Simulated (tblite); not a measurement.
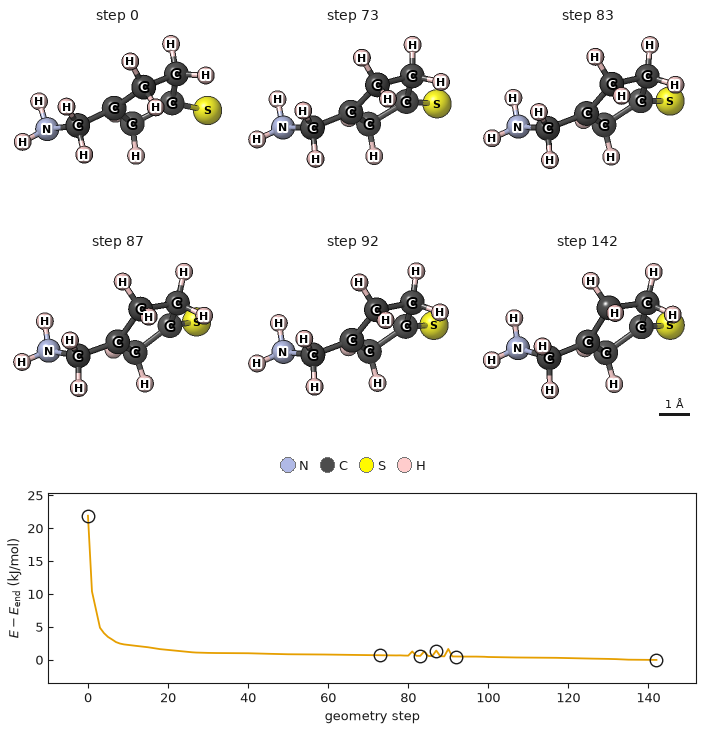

Frames of a relaxation of C$_{6}$H$_{10}$NS (multiplicity 2), marked on the history of the run. The picture is a ball-and-stick view, seen from a free direction.

The calculation used GFN2-xTB geometry optimisation, gas phase in tblite. 

Q: What happens along the run?

A: After 142 geometry steps the energy has fallen by 21.9 kJ/mol. The atom that moves furthest after the best rigid fit is an H atom (0.80 Å). By element the largest moves are H 0.80 Å, S 0.51 Å, C 0.32 Å, N 0.25 Å. Some distances before and after: C–S 1.668 → 1.621 Å, C–C 1.514 → 1.490 Å, C–C 1.513 → 1.534 Å, C–N 1.449 → 1.470 Å. Among the angles between lasting bonds that change: H–C–H 111.9° → 104.7°, C–C–C 100.2° → 105.7°, N–C–H 110.1° → 105.7°. Groups turn about C–C by about 40°, C–C by about 30°. From step 0 to 73: S and H atoms move most (0.35 Å), energy −21.2 kJ/mol. From step 73 to 83: the S atom moves most (0.13 Å), energy −0.10 kJ/mol. From step 83 to 87: the S atom moves most (0.23 Å), energy +0.81 kJ/mol. From step 87 to 92: the S atom moves most (0.15 Å), energy −0.91 kJ/mol. From step 92 to 142: H atoms move most (0.32 Å), energy −0.52 kJ/mol.

Cost: the GFN2-xTB geometry optimisation behind this (18 atoms in its input) took 0.83 s on one thread of Arm Neoverse V2, with a peak memory of 0.18 GiB. The host was shared with other jobs.
